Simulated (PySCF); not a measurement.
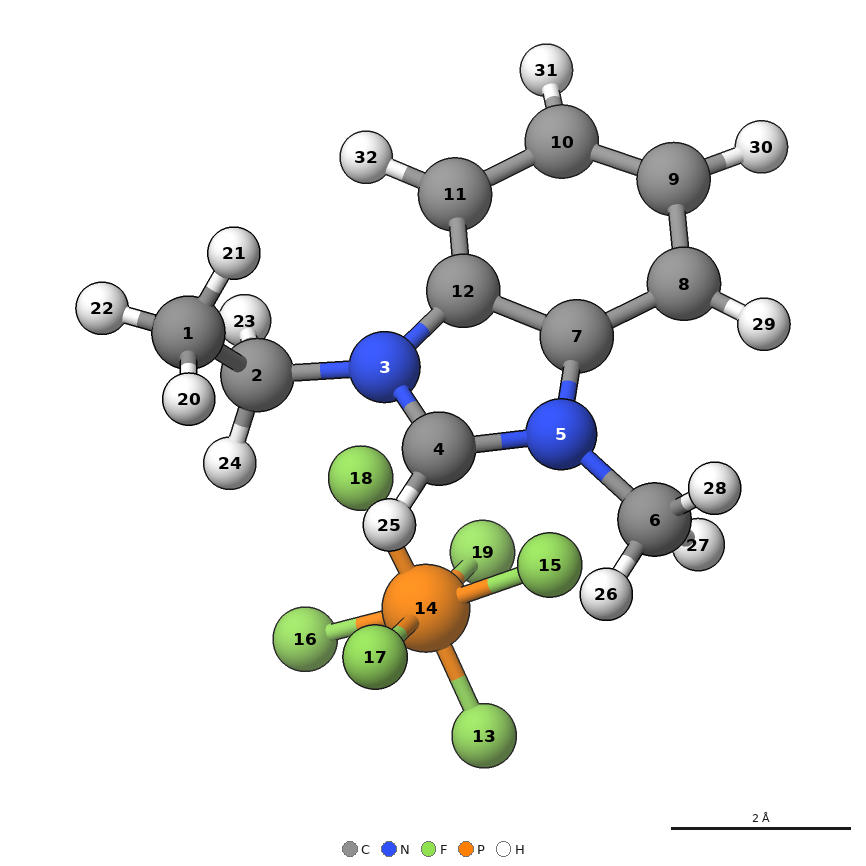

The atoms are numbered. Geometry: a frame of a GFN2-xTB molecular-dynamics simulation, not a minimum.

**What is the geometry at C8?**

C8 has 3 neighbours (C7 at 1.38, C9 at 1.41, H29 at 1.05 Å); the arrangement is trigonal planar.

**Describe the coordination of atom 14.**

P14 has 6 neighbours (F13 at 1.59, F15 at 1.70, F16 at 1.67, F17 at 1.65, F18 at 1.66, F19 at 1.59 Å); the arrangement is octahedral.

**What is the geometry at N3?**

N3 has 3 neighbours (C2 at 1.44, C4 at 1.31, C12 at 1.34 Å); the arrangement is trigonal planar.

**What is the geometry at C11?**

C11 has 3 neighbours (C10 at 1.40, C12 at 1.37, H32 at 1.10 Å); the arrangement is trigonal planar.

**What is the dihedral angle N3–C4–N5–C7?**

2° in size, that is syn (eclipsed).

The calculation behind this (32 atoms in its input) took 1.7 min on one thread of Arm Neoverse N1, with a peak memory of 0.68 GiB. The host was shared with other jobs, which can slow a run.
